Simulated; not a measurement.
# Distances in amorphous Ge₂₇Sb₁₃S₇₅

Amorphous Ge₂₇Sb₁₃S₇₅ at 3.17 g/cm³. 115 atoms were held at 1600 K for 1.5 ps with the machine-learned potential MACE-MP-0b2 and cooled to 300 K within 9.9 ps, a quench that leaves the atoms little time to order. After that the atoms were relaxed with PBEsol in the fixed cell. The density was set from the start. g(r) compares the number of pairs at each distance with that of a uniform spread of atoms, here smoothed by 0.09 Å.

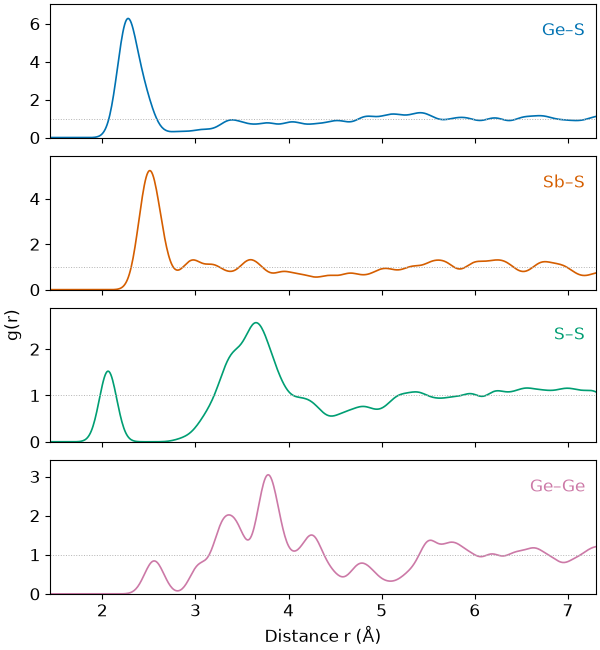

g(r) of Ge–S peaks at 2.3 Å. Counted to 2.7 Å, a Ge atom has 3.3 S neighbours on average, and 0.1 Å more makes that 3.4. g(r) of Sb–S peaks at 2.5 Å. The first shell has no sharp end: counted to 2.8 Å, a Sb atom has 3.0 S neighbours on average, and 0.1 Å less or more makes that 2.8 or 3.2. Beyond 7.3 Å, half the width of the box, the cell's own copies would show.

Unless a measurement is named, the values are calculated.

Measured cost: 47 min on 4 threads of Arm Neoverse V1, shared host (relaxation of atoms, PBEsol, Ge27Sb13S75, 115 atoms, k-mesh 1×1×1, cutoff 420 eV).
